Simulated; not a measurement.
Run report: La2Ag2O, single-point calculation

System: La2Ag2O (slab, 5 atoms in the cell).
Method: DFT PBE, scalar-relativistic, plane waves, PAW, no spin polarisation.

It belongs to a series of runs on one base structure; here: O lifted by +0.30 A from its best place. Figures and captions count atoms from 1; the log counts them from 0 in places.

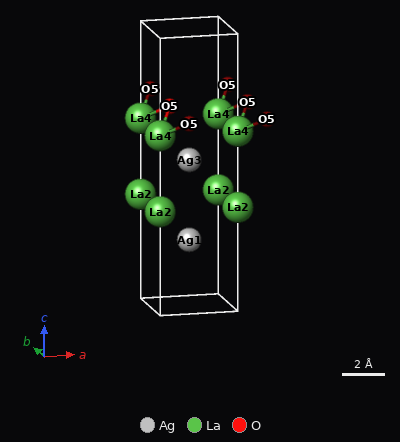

Fig. 1: The structure as given in the input (ball-and-stick view of the cell of the calculation, with the vacuum cut short, seen slightly off an axis; neighbours outside the cell are drawn fainter; atoms are numbered from 1 in the order of the input).

## The input
```yaml
crystal:
  lattice:
    - [3.8306450756, 0.0, 0.0]
    - [0.0, 3.8306450756, 0.0]
    - [0.0, 0.0, 24.7459676134]
  atoms:
    - { symbol: Ag, position: [0.5, 0.5, 0.3434903065] }
    - { symbol: La, position: [0.0, 0.0, 0.420889686] }
    - { symbol: Ag, position: [0.5, 0.5, 0.5017380807] }
    - { symbol: La, position: [0.0, 0.0, 0.5715430671] }
    - { symbol: O, position: [0.25, 0.5, 0.6099210347] }
basis:
  ecutwfc: 420
kpoints:
  mp_grid: { grid: [8, 8, 1] }
hamiltonian:
  xc: pbe
scf:
  occupations: { method: gaussian, width: 0.1 }
output:
  forces: true
  eigenvalues: true
  write_density: true
  write_potential: true
  elf: true
  volumetric_format: npy
efield:
  axis: 3
  dipole_correction: true
  ramp_width: 0.04
```

Hardware: 2 threads of Arm Neoverse V1, 24 GiB of memory available, shared host.

Launched with:
```bash
dft run input.yaml --threads 2 --pin off --max-ram 5632MiB --backend cpu --events-out ev --progress --plain --runs-dir out
```

## The program's output
```
Engine: dft, aarch64-unknown-linux-gnu
Pseudopotentials: kind: paw
Pseudopotential: Ag, paw, valence charge 19, recommended cutoff 420 eV (normal), Ag.paw
Pseudopotential: La, paw, valence charge 11, recommended cutoff 420 eV (normal), La.paw
Pseudopotential: O, paw, valence charge 6, recommended cutoff 420 eV (normal), O.paw
Functional definition: PBE
  parameter kappa = 0.804
  parameter beta = 0.06672455060314922
  exchange = pbe_x(kappa = kappa, mu = beta*pi^2/3)
  correlation = pbe_c(beta = beta)
Crystal: 5 atoms, lattice volume = 363.118 Å³
Basis set: ecut = 420 eV, 7075 PW (Γ), exchange–correlation on 54×54×360 points (8 copies of the dense FFT grid, shifted against one another)
Bands: 40, of which v1, the nominal top of the filled ones, is band 33 counted from 1 (32 counted from 0)
Symmetry: 2 space group operations
Space group: Pm (ITA 6), of the structure as read, at distance tolerance 7.1e-5 Å
k-points: 25 of 64 (time reversal used)
Non-local potential: Ag, projectors of the file, l = 0: 3, l = 1: 2, l = 2: 2, l = 3: 1
Non-local potential: La, projectors of the file, l = 0: 3, l = 1: 2, l = 2: 2, l = 3: 3
Non-local potential: O, projectors of the file, l = 0: 2, l = 1: 2, l = 2: 1
PAW form: soft (Blöchl's): semilocal exchange-correlation on the pseudo side does not see the compensation charge
PAW one-centre angular grid: Ag, 590 points (default); XC on 64 Gauss nodes
PAW one-centre angular grid: La, 590 points (default); XC on 64 Gauss nodes
PAW one-centre angular grid: O, 110 points (default); XC on 64 Gauss nodes
Initial density: superposition of atomic densities (neutral atoms: chi_scale 0, normalization atom), corrected by the library's trained network
Initial wavefunctions: pseudopotential atomic-orbital guess
Functional: x = pbe(κ = 0.804, μ = 0.2195149727645171), c = pbe(β = 0.06672455060314922)
SCF iter   1: F=—  HF=-28250.145644 eV  |F-HF|=—  |Δ(HF+E_count)|=         —  Δρ=2.58e-3  dr2=5.11e-2  ethr=1.77e-3  p=-0.014 e·Å  D=-6.97e-3 V/Å  ΔV_dip=0.17 eV  dr2_dipole=1.15e-2  V_vac-E_F(+/−)=4.18/4.01 eV  ⟨swp⟩=9.4  Hψ=4621  notcnv=0
efield: sawtooth ramp at fractional position 0.9567 (placed from the atoms, in the widest stretch of the axis that holds none; the zero of the levels goes with the place), width 0.0400; the density the first Hamiltonian is built on has a dipole p = -0.014 e·Å; the dipole correction subtracts the counter field D = -6.97e-3 V/Å, which shifts the + side's vacuum level by +0.17 eV against the − side's; the planar-averaged density in the ramp window peaks in size at 2.3e-6 e/Å³
preconditioner: auto → LDOS  [metal: Δε(μ)=0.020 eV  Ē_g=8.710 eV  σ=0.100 eV  W_gap=0.11  n_scr=52 (ndim 8)  ℏωp=13.2 eV  f_vac=0.618  D(μ)=5.31/eV (n_scr^D=12)  β→1.0]
SCF iter   2: F=—  HF=-28250.155816 eV  |F-HF|=—  |Δ(HF+E_count)|=   1.02e-2  Δρ=3.30e-3  dr2=5.45e-2  ethr=7.75e-5  p=-0.046 e·Å  D=-2.29e-2 V/Å  ΔV_dip=0.57 eV  dr2_dipole=2.90e-4  V_vac-E_F(+/−)=4.49/3.92 eV  ⟨swp⟩=3.1  Hψ=2387  notcnv=0  defer=30
SCF iter   3: F=—  HF=-28250.148767 eV  |F-HF|=—  |Δ(HF+E_count)|=   7.05e-3  Δρ=1.30e-3  dr2=1.18e-2  ethr=7.75e-5  p=-0.038 e·Å  D=-1.90e-2 V/Å  ΔV_dip=0.47 eV  dr2_dipole=1.74e-3  V_vac-E_F(+/−)=4.41/3.94 eV  ⟨swp⟩=2.0  Hψ=1532  notcnv=0  defer=30
SCF iter   4: F=—  HF=-28250.147636 eV  |F-HF|=—  |Δ(HF+E_count)|=   1.13e-3  Δρ=4.53e-4  dr2=2.75e-3  ethr=1.78e-5  p=-0.040 e·Å  D=-1.99e-2 V/Å  ΔV_dip=0.49 eV  dr2_dipole=4.00e-4  V_vac-E_F(+/−)=4.42/3.92 eV  ⟨swp⟩=2.0  Hψ=1141  notcnv=0  defer=27
SCF iter   5: F=—  HF=-28250.147428 eV  |F-HF|=—  |Δ(HF+E_count)|=   2.08e-4  Δρ=2.97e-4  dr2=5.24e-4  ethr=4.17e-6  p=-0.043 e·Å  D=-2.13e-2 V/Å  ΔV_dip=0.53 eV  dr2_dipole=2.49e-5  V_vac-E_F(+/−)=4.43/3.90 eV  ⟨swp⟩=2.0  Hψ=1437  notcnv=0  defer=20
SCF iter   6: F=—  HF=-28250.147381 eV  |F-HF|=—  |Δ(HF+E_count)|=   4.75e-5  Δρ=1.26e-4  dr2=9.84e-5  ethr=7.93e-7  p=-0.043 e·Å  D=-2.15e-2 V/Å  ΔV_dip=0.53 eV  dr2_dipole=4.41e-8  V_vac-E_F(+/−)=4.43/3.90 eV  ⟨swp⟩=2.0  Hψ=1468  notcnv=0  defer=19
SCF iter   7: F=—  HF=-28250.147121 eV  |F-HF|=—  |Δ(HF+E_count)|=   2.60e-4  Δρ=4.92e-5  dr2=2.13e-5  ethr=1.49e-7  p=-0.043 e·Å  D=-2.15e-2 V/Å  ΔV_dip=0.53 eV  dr2_dipole=1.41e-7  V_vac-E_F(+/−)=4.43/3.90 eV  ⟨swp⟩=2.1  Hψ=1552  notcnv=0  defer=4
SCF iter   8: F=—  HF=-28250.147122 eV  |F-HF|=—  |Δ(HF+E_count)|=   1.59e-6  Δρ=1.94e-5  dr2=2.28e-6  ethr=3.23e-8  p=-0.043 e·Å  D=-2.16e-2 V/Å  ΔV_dip=0.53 eV  dr2_dipole=2.48e-7  V_vac-E_F(+/−)=4.43/3.89 eV  ⟨swp⟩=2.2  Hψ=1465  notcnv=0  defer=5
SCF iter   9: F=—  HF=-28250.147123 eV  |F-HF|=—  |Δ(HF+E_count)|=   3.32e-7  Δρ=8.09e-6  dr2=4.76e-7  ethr=3.45e-9  p=-0.043 e·Å  D=-2.16e-2 V/Å  ΔV_dip=0.53 eV  dr2_dipole=5.64e-8  V_vac-E_F(+/−)=4.43/3.89 eV  ⟨swp⟩=2.0  Hψ=1618  notcnv=0  defer=5
SCF iter  10: F=-28250.147123 eV  HF=-28250.147123 eV  |F-HF|=6.18e-8  |Δ(HF+E_count)|=   4.86e-8  Δρ=2.54e-6  dr2=5.02e-8  ethr=1.52e-10  p=-0.043 e·Å  D=-2.16e-2 V/Å  ΔV_dip=0.53 eV  dr2_dipole=7.52e-9  V_vac-E_F(+/−)=4.43/3.89 eV  ⟨swp⟩=20.5  Hψ=10267  notcnv=0
SCF 1 converged in 10 iterations: F = -28250.147123 eV  dr2 = 5.02e-8
  greatest PAW one-centre occupation: 1.001 electrons in one spin orbital (limit 2), on the Ag atom at site 2 (counted from 0), in its partial waves of l = 0
```

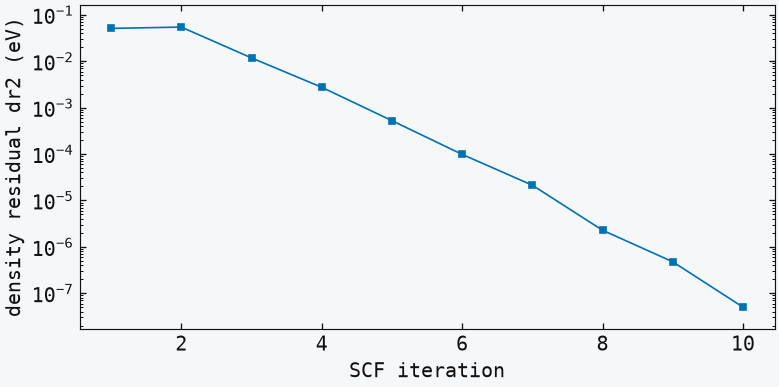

Fig. 2: Convergence of the self-consistent field: density residual dr2 against the SCF iteration. The residual falls almost steadily, with no more than small rises.

```
WARN: The output density's exchange-correlation potential varies sharply where the density is thin. Do not read a vacuum level from v_tot or v_xc, or from such a field of the output density. On a cell that repeats whose density bears no net charge and no dipole along the vacuum's axis use v_es (v_loc + v_h of the components); under efield.dipole_correction with no amplitude use v_es + v_field, which holds any external_charges[].barrier, or the levels of the report's work_function block, which leave it out; under a non-zero efield.amplitude the vacuum is tilted and has no level; on a cell that repeats and bears such a dipole with no correction it is tilted too, and efield.dipole_correction with no amplitude gives each side of its ramp a level where efield: is served; in a cell that repeats whose density bears a net charge (total_charge, or a fill off its count) it is curved and has none; of a slab under crystal.periodic whose density bears no net charge use v_es, which has a level on each side, short of where the two are joined; of another it falls or rises all the way out and has none; of a slab beside external_charges read slab_vacuum_level instead, which it has where they leave it neutral. The grid or the basis barely resolves most such structure, and the values can differ between equally converged runs; as a rule a tighter scf.convergence.dr2_threshold does not remove it. Where the density itself ripples (under the LDA too) a higher basis.ecutwfc lessens it. The files hold the spikes' plane waves up to the density's cutoff. Files: v_tot_of_output_density and the like, and their columns of v_z.tsv (output.write_potential); v_xc_of_output_density and the like, and their columns of v_comp_z.tsv (output.write_potential_components). Measured: with its Gaussian average of σ = 0.25 Å subtracted twice, the exchange-correlation potential is over 0.1 eV at 10 of the grid points where the equally averaged density (valence and model cores) is under 1e-3 e/Å³, and 0.141 eV at the most among them, at an averaged density of 2.5e-7 e/Å³. The input density's (outcome.potential() and, of a run that writes arrays, v_tot and v_xc) is over 0.1 eV, so measured, at 254 points of its own thin density, 0.156 eV at the most. See output.write_potential in the manual, Limitations
SCF converged after 10 iterations
Free energy (F): -28250.147123 eV
Harris-Foulkes:  -28250.147123 eV  (|F-HF|=6.18e-8)
Internal energy: -28250.119565 eV  (E = F + TS)
E sigma→0 (E₀):  -28250.133344 eV
Entropy (-TS):   -0.027557 eV (-5.511 meV/atom)
Fermi energy:    1.323111 eV
Dipole field:    D = -0.021520 V/Å  (p = -0.043185 e·Å, saw-weighted, corrected)
Work function:   Φ+ = 4.4275 eV   Φ− = 3.8950 eV
Levels:          The Fermi level and band energies are counted from a zero that moves with the ramp; work functions are not
--- Per-component energies (eV) ---
  E_band       = -1442.070401
  E_kinetic    = 1609.508818
  E_local      = -57100.273360  (includes V_loc(G=0)·N_el)
  E_nonlocal   = 398.029595
  E_hartree    = 27746.780812
  E_xc         = -719.791139
  E_vxc        = -855.421457  (∫ρ·V_xc dr)
  E_paw        = -18794.830167  (= ΣΔE_a)
  E_vpaw       = -987.042206  (= ΣTr[D̂ρ^β])
  E_aug_tail   = 0.002977  (compensation charges beyond the density's cutoff)
  E_efield     = 0.000465  (sawtooth field / dipole correction)
  E_vefield    = -0.439450  (∫n·V_field dr)
  E_ewald      = 18610.452435
  E_smearing   = -0.027557  (= −TS)
  E_closure    = -0.000000  (closes the sum)
  Σ components = -28250.147123   (vs F -28250.147123, Δ=0.00e0)
--- Forces (eV/Å), atoms counted from 1 ---
  atom   1  Ag     0.00505260     0.00000000     0.20118429
  atom   2  La    -0.05477644     0.00000000    -0.27862028
  atom   3  Ag    -0.01784488     0.00000000    -0.98318915
  atom   4  La     0.65396813     0.00000000     2.77588193
  atom   5  O     -0.58639597     0.00000000    -1.71531050
  max |Σ_I F_I| component: 5.37e-5 eV/Å
--- Band table (eV; the first three rows and the last of 25) ---
  k-point 0: bands = ["-91.1905", "-90.6806", "-54.6756", "-54.6527", "-54.6309", "-54.1711", "-54.1633", "-54.1457", "-32.0935", "-31.5869", "-16.8732", "-15.8666", "-15.4766", "-15.4612", "-15.2443", "-15.0324", "-14.0820", "-4.0215", "-3.8266", "-3.5220", "-3.5077", "-3.4745", "-3.4014", "-3.2855", "-3.1978", "-2.9646", "-2.9575", "-2.9249", "-2.1928", "-1.9632", "-1.8616", "-0.8099", "0.7253", "1.1502", "2.1411", "2.3491", "2.4628", "2.5389", "2.5473", "2.5490"]
  k-point 1: bands = ["-91.1905", "-90.6806", "-54.6755", "-54.6530", "-54.6309", "-54.1714", "-54.1633", "-54.1457", "-32.0862", "-31.5762", "-16.9758", "-15.8693", "-15.5593", "-15.4681", "-15.2636", "-15.1283", "-13.8893", "-3.9689", "-3.7829", "-3.5667", "-3.5367", "-3.5006", "-3.3672", "-3.2144", "-3.1501", "-2.9669", "-2.9439", "-2.9431", "-2.1823", "-1.8711", "-1.6553", "-0.7708", "0.8980", "1.3112", "1.9587", "2.3207", "2.4327", "2.5138", "2.5398", "2.5596"]
  k-point 2: bands = ["-91.1905", "-90.6806", "-54.6755", "-54.6537", "-54.6308", "-54.1721", "-54.1633", "-54.1457", "-32.0686", "-31.5500", "-17.2532", "-15.8613", "-15.7848", "-15.4475", "-15.3070", "-15.1437", "-13.6436", "-3.8981", "-3.6744", "-3.6370", "-3.6009", "-3.5497", "-3.3330", "-3.1341", "-3.0406", "-3.0052", "-2.9717", "-2.7894", "-1.7883", "-1.5781", "-1.4517", "-0.6906", "1.2499", "1.3388", "1.8708", "2.2421", "2.3363", "2.4567", "2.5058", "2.5688"]
  k-point 24: bands = ["-91.1904", "-90.6805", "-54.6767", "-54.6545", "-54.6313", "-54.1729", "-54.1651", "-54.1455", "-31.9952", "-31.4618", "-17.5064", "-16.0109", "-15.9926", "-15.7506", "-15.6940", "-15.1870", "-13.6940", "-3.7725", "-3.7332", "-3.6499", "-3.6249", "-3.2376", "-3.1321", "-3.1277", "-3.1238", "-2.9431", "-2.6856", "-2.2282", "-1.6957", "-1.2107", "-0.9352", "0.4100", "0.4374", "1.1853", "2.0587", "2.0971", "2.3303", "2.4751", "2.4981", "2.4999"]
```

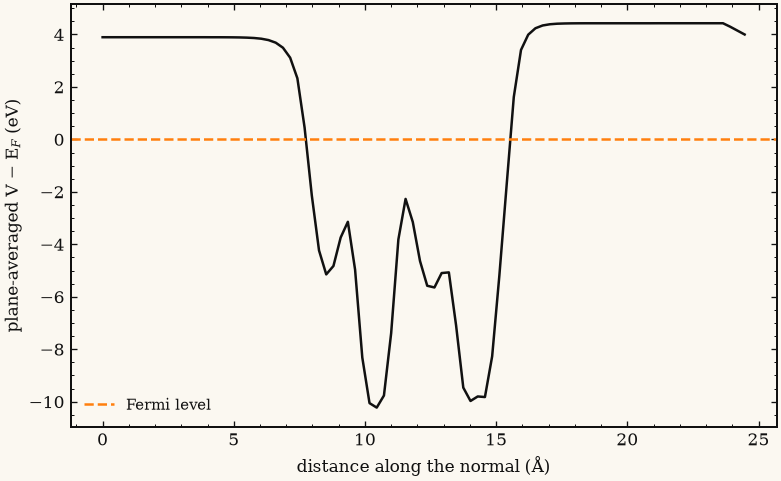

Fig. 3: Plane average of the electrostatic potential energy of an electron across the cell, from the Fermi level. The vacuum level lies 4.43 eV above the Fermi level on the upper side and 3.89 eV on the lower.

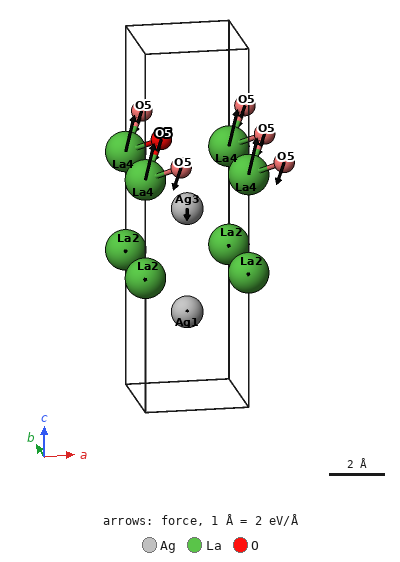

Fig. 4: Forces on the atoms as black arrows (ball-and-stick view of the cell of the calculation, with the vacuum cut short, seen slightly off an axis; neighbours outside the cell are drawn fainter; atoms are numbered from 1 in the order of the input). The largest act on La4 (2.85 eV/Å); O5 (1.81 eV/Å); Ag3 (0.98 eV/Å). The geometry is not a stationary point of this energy.

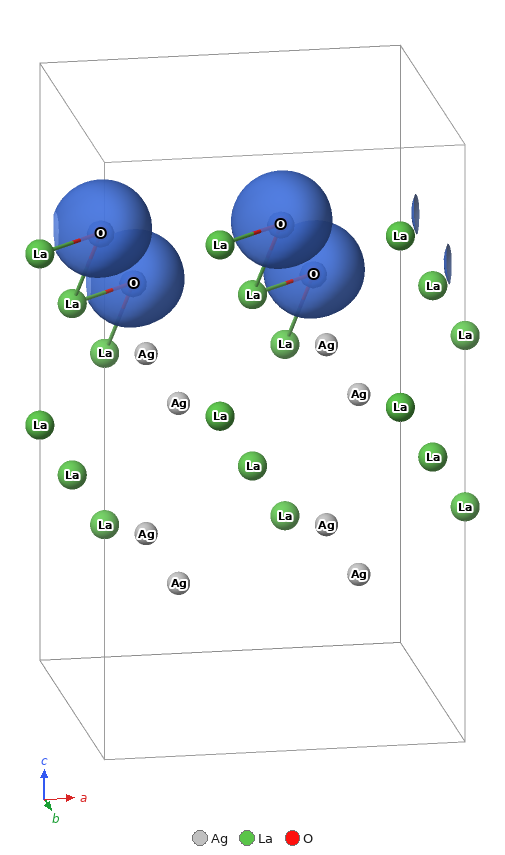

Fig. 5: Isosurface of the ELF at 0.6 (blue), seen at an oblique angle. Only the valence region is drawn (cores and ρ < 0.01 e/Å³ removed). Sticks mark near contacts. Counts are for one cell; the picture repeats the cell along the surface. Along the contacts the grid gives the following. La–O (2.34 Å): the ELF is about 0.30 at the midpoint (no shared pair; the contact is polar). Core electrons are frozen (PAW), so the fields are smoothed inside the atomic spheres.

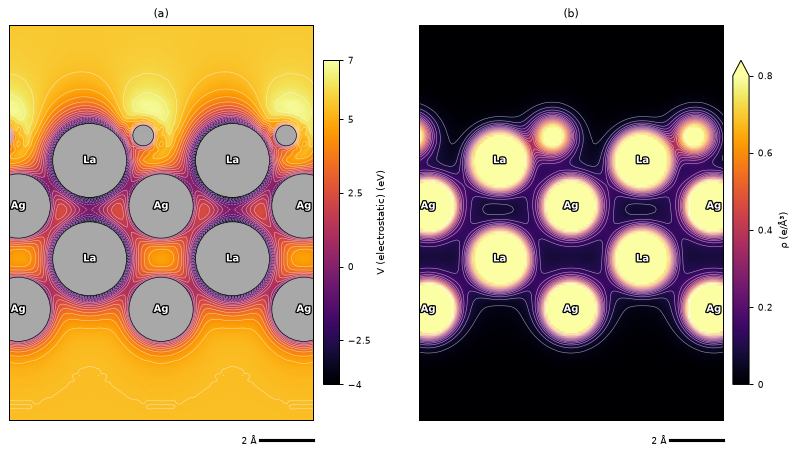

Fig. 6: (a) electrostatic potential energy of an electron; (b) valence electron density on the (11̄0) plane of the calculation cell, a cut from vacuum to vacuum. Grey discs, where drawn, cover atomic cores. Atoms in the plane: Ag and La. The density dies away to nearly zero in the vacuum.

## Key numbers

```json
{"quantity": "outcome", "value": "converged"}
{"quantity": "electrons treated", "value": "66"}
{"quantity": "free energy", "value": "−28250.1471 eV"}
{"quantity": "work function, top face", "value": "4.43 eV"}
{"quantity": "work function, bottom face", "value": "3.89 eV"}
{"quantity": "Fermi energy", "value": "1.323 eV"}
{"quantity": "gap on the k-point mesh", "value": "none (metallic)"}
{"quantity": "work function (upper face)", "value": "4.43 eV"}
{"quantity": "largest force (length of the vector)", "value": "2.852 eV/Å"}
{"quantity": "wall time", "value": "28 s (CPU time 55 s)"}
{"quantity": "peak memory", "value": "0.7 GiB"}
```

Warnings of the run: the exchange-correlation potential is rough where the density is thin.
